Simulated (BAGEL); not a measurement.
# BSiH4O2F (SMILES O[SiH2]B(O)F): B3LYP/6-31G(d) (density fitting with qzvpp-jkfit, spherical functions)

What is the energy change on altering one bond length of BSiH4O2F at B3LYP/6-31G* (density fitting with qzvpp-jkfit, spherical functions)? 

Program for the calculation: BAGEL 1.2.2.

## (1) The system as given

BSiH4O2F has 9 atoms, charge 0, and is taken as a singlet. As SMILES, `O[SiH2]B(O)F`. The coordinates come from a PBE0-D4/def2-TZVP relaxation. This is one conformer, not always the lowest.

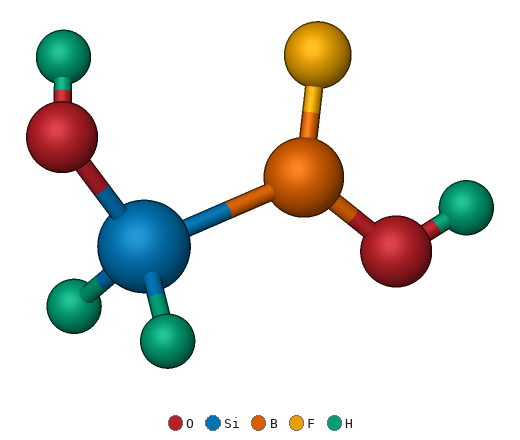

The structure, seen from a chosen angle (oxygen red, silicon blue, boron orange, fluorine amber, hydrogen teal).

## (2) The energy at B3LYP/6-31G(d) (density fitting with qzvpp-jkfit, spherical functions)

Input file job.json:

```json
{ "bagel" : [

{
  "title" : "molecule",
  "basis" : "6-31gs.json",
  "df_basis" : "qzvpp-jkfit",
  "angstrom" : true,
  "geometry" : [
    { "atom" : "O", "xyz" : [    1.152500,    0.650100,    1.703000 ] },
    { "atom" : "Si", "xyz" : [    0.837600,   -0.439800,    0.500200 ] },
    { "atom" : "B", "xyz" : [   -0.701500,    0.194000,   -0.670900 ] },
    { "atom" : "O", "xyz" : [   -0.968000,   -0.381600,   -1.859000 ] },
    { "atom" : "F", "xyz" : [   -1.488500,    1.196900,   -0.250400 ] },
    { "atom" : "H", "xyz" : [    0.401000,    1.098100,    2.092900 ] },
    { "atom" : "H", "xyz" : [    2.093300,   -0.579800,   -0.278100 ] },
    { "atom" : "H", "xyz" : [    0.493300,   -1.781600,    1.056300 ] },
    { "atom" : "H", "xyz" : [   -1.731300,   -0.002600,   -2.311100 ] }
  ]
},
{ "title" : "ks", "xc_func" : "b3lyp" },
{ "title" : "print", "file" : "orbitals.molden", "orbitals" : true }

]}
```

The basis set 6-31G* is read from a file made from the Basis Set Exchange's data (not shown).

Run with:

```console
BAGEL_NUM_THREADS=1 BAGEL job.json > job.out
```

What it wrote:

```text
* using 1 threads per process

  ===============================================================
  ===============================================================

  *** Geometry ***

  { "atom" : "O", "xyz" : [      2.177909,      1.228511,      3.218204 ] },
  { "atom" : "Si", "xyz" : [      1.582835,     -0.831102,      0.945241 ] },
  { "atom" : "B", "xyz" : [     -1.325643,      0.366607,     -1.267817 ] },
  { "atom" : "O", "xyz" : [     -1.829255,     -0.721119,     -3.513001 ] },
  { "atom" : "F", "xyz" : [     -2.812857,      2.261813,     -0.473187 ] },
  { "atom" : "H", "xyz" : [      0.757780,      2.075108,      3.955008 ] },
  { "atom" : "H", "xyz" : [      3.955764,     -1.095663,     -0.525533 ] },
  { "atom" : "H", "xyz" : [      0.932202,     -3.366736,      1.996118 ] },
  { "atom" : "H", "xyz" : [     -3.271683,     -0.004913,     -4.367346 ] },

  Number of auxiliary basis functions:      506

  Since a DF basis is specified, we compute 2- and 3-index integrals:
    o Being stored without compression. Storage requirement is 0.027 GB

  Number of basis functions:       82
  Number of electrons      :       48

    * METHOD: MOLECULE                             0.19

  *** Kohn-Sham DFT ***

    * Removing 16547 points whose weight is below 1.00e-10
    * Grid points: 117607

  === Nuclear Repulsion ===
   215.3565290372

       - DIIS with orbital gradients will be used.

  === KS iteration (b3lyp / 6-31gs.json) ===
      0       -540.84669676          0.12465547           0.43
      1       -516.34878906          0.18420649           0.39
      2       -518.06176520          0.17282195           0.34
      3       -563.99431513          0.07021389           0.35
      4       -563.72526205          0.06674926           0.39
      5       -566.71647431          0.02890106           0.33
      6       -567.13406807          0.00731191           0.34
      7       -567.14330026          0.00670278           0.33
      8       -567.16222703          0.00091372           0.36
      9       -567.16247058          0.00054443           0.34
     10       -567.16260582          0.00006643           0.47
     11       -567.16260705          0.00002848           0.37
     12       -567.16260747          0.00000491           0.34
     13       -567.16260748          0.00000193           0.37
     14       -567.16260748          0.00000162           0.33
     15       -567.16260748          0.00000014           0.33
     16       -567.16260748          0.00000004           0.34
     17       -567.16260748          0.00000002           0.32
     18       -567.16260748          0.00000000           0.33
    * SCF iteration converged.

    * Permanent dipole moment:
           (    0.965733,    -0.233198,     0.361270) a.u.

    * METHOD: KS                                   7.33

    * METHOD: PRINT                                0.01

  ===============================================================
```

Run time: 8.1 s. Hardware: 1 thread of Intel Xeon 6975P-C (Granite Rapids), shared host; peak memory 0.47 GiB.

## (3) The distorted shape

Input file input.json:

```json
{ "bagel": [

{
  "title": "molecule",
  "basis": "6-31gs.json",
  "df_basis": "qzvpp-jkfit",
  "angstrom": true,
  "geometry": [
    { "atom": "O", "xyz": [       1.922059,       0.333196,       2.288557 ] },
    { "atom": "Si", "xyz": [       1.607159,      -0.756704,       1.085757 ] },
    { "atom": "B", "xyz": [      -0.701500,       0.194000,      -0.670900 ] },
    { "atom": "O", "xyz": [      -0.968000,      -0.381600,      -1.859000 ] },
    { "atom": "F", "xyz": [      -1.488500,       1.196900,      -0.250400 ] },
    { "atom": "H", "xyz": [       1.170559,       0.781196,       2.678457 ] },
    { "atom": "H", "xyz": [       2.862859,      -0.896704,       0.307457 ] },
    { "atom": "H", "xyz": [       1.262859,      -2.098504,       1.641857 ] },
    { "atom": "H", "xyz": [      -1.731300,      -0.002600,      -2.311100 ] }
  ]
},

{
  "title": "ks",
  "xc_func": "b3lyp"
},

{
  "title": "print",
  "file": "orbitals.molden",
  "orbitals": true
}

]}
```

The basis set 6-31G* is read from a file made from the Basis Set Exchange's data (not shown).

Run with:

```console
BAGEL_NUM_THREADS=1 BAGEL input.json > input.out
```

What it wrote:

```text
* using 1 threads per process

  ===============================================================
  ===============================================================

  *** Geometry ***

  { "atom" : "O", "xyz" : [      3.632165,      0.629649,      4.324746 ] },
  { "atom" : "Si", "xyz" : [      3.037090,     -1.429963,      2.051783 ] },
  { "atom" : "B", "xyz" : [     -1.325643,      0.366607,     -1.267817 ] },
  { "atom" : "O", "xyz" : [     -1.829255,     -0.721119,     -3.513001 ] },
  { "atom" : "F", "xyz" : [     -2.812857,      2.261813,     -0.473187 ] },
  { "atom" : "H", "xyz" : [      2.212036,      1.476246,      5.061550 ] },
  { "atom" : "H", "xyz" : [      5.410019,     -1.694525,      0.581010 ] },
  { "atom" : "H", "xyz" : [      2.386458,     -3.965598,      3.102660 ] },
  { "atom" : "H", "xyz" : [     -3.271683,     -0.004913,     -4.367346 ] },

  Number of auxiliary basis functions:      506

  Since a DF basis is specified, we compute 2- and 3-index integrals:
    o Being stored without compression. Storage requirement is 0.027 GB

  Number of basis functions:       82
  Number of electrons      :       48

    * METHOD: MOLECULE                             0.21

  *** Kohn-Sham DFT ***

    * Removing 15043 points whose weight is below 1.00e-10
    * Grid points: 119111

  === Nuclear Repulsion ===
   190.6374350368

       - DIIS with orbital gradients will be used.

  === KS iteration (b3lyp / 6-31gs.json) ===
      0       -540.87742450          0.12238390           0.35
      1       -515.87627291          0.17314568           0.37
      2       -454.05661465          0.19221661           0.33
      3       -537.41191939          0.11190711           0.35
      4       -527.87537937          0.13545547           0.34
      5       -565.35942856          0.05556956           0.37
      6       -560.12998874          0.09295435           0.33
      7       -566.76766987          0.02274766           0.33
      8       -566.82599230          0.01852108           0.35
      9       -566.99517170          0.01268054           0.34
     10       -567.07711799          0.00139558           0.33
     11       -567.07797642          0.00091070           0.34
     12       -567.07844323          0.00021772           0.42
     13       -567.07847937          0.00006669           0.42
     14       -567.07848191          0.00002032           0.43
     15       -567.07848205          0.00000805           0.44
     16       -567.07848208          0.00000223           0.43
     17       -567.07848208          0.00000065           0.43
     18       -567.07848208          0.00000013           0.43
     19       -567.07848208          0.00000008           0.44
     20       -567.07848208          0.00000002           0.43
     21       -567.07848208          0.00000001           0.43
    * SCF iteration converged.

    * Permanent dipole moment:
           (    0.818778,    -0.195078,     0.203372) a.u.

    * METHOD: KS                                   9.01

    * METHOD: PRINT                                0.01

  ===============================================================
```

Wall time 9.6 s (1 thread of Intel Xeon 6975P-C (Granite Rapids), shared host); peak memory 0.47 GiB.

## (4) What came out

Level: B3LYP/6-31G* (density fitting with qzvpp-jkfit, spherical functions).

```
                                                          quantity          value
                                         first shape: total energy  -567.16261 Eh
                                        first shape: dipole moment         2.69 D
                                          first shape: HOMO energy       -7.63 eV
                                          first shape: LUMO energy       -0.18 eV
                                        first shape: HOMO–LUMO gap        7.45 eV
                                     distorted shape: total energy  -567.07848 Eh
                                    distorted shape: dipole moment         2.20 D
                                      distorted shape: HOMO energy       -6.14 eV
                                      distorted shape: LUMO energy       -1.30 eV
                                    distorted shape: HOMO–LUMO gap        4.84 eV
energy change with the Si2–B3 bond stretched from 2.035 to 3.053 Å       2.289 eV
```

**Reading.** With the Si2–B3 bond stretched from 2.035 to 3.053 Å the energy rises by 2.29 eV (53 kcal/mol). The first shape isn't relaxed at this level, so the change isn't measured from a minimum.
